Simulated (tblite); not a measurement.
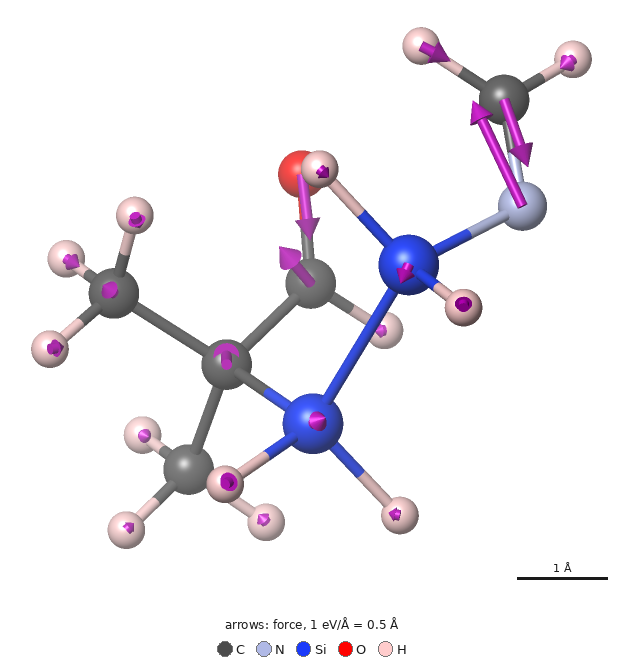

Starting geometry of C5H13NOSi2 with the computed forces as purple arrows. A ball-and-stick model, seen from a free direction.

Level of theory: GFN2-xTB geometry optimisation, gas phase in tblite 0.8.0. 

Is this structure relaxed? If not, where do the atoms go?

It isn't relaxed: the largest force vector, on the N atom, is 2.64 eV/Å. The final displacements have little in common with the starting forces (cosine between the two patterns 0.21). An H atom moves most after the best rigid fit: 0.57 Å. By element the largest moves are H 0.57 Å, O 0.38 Å, Si 0.34 Å, N 0.32 Å, C 0.22 Å. Among the contacts that change: C–C 1.538 → 1.473 Å, C–N 1.292 → 1.249 Å, N–Si 1.749 → 1.714 Å, C–C 1.551 → 1.523 Å. Bond angles that change, for instance: C–N–Si 116.1° → 135.3°, N–Si–H 109.7° → 118.9°, N–Si–H 108.4° → 101.2°. Among other motions, groups turn about C–C by about 20°. After 125 geometry steps the energy has fallen by 9.80 kcal/mol. The run took 4.3 s on 1 thread of Intel(R) Xeon(R) Processor @ 2.50GHz, on a shared host.
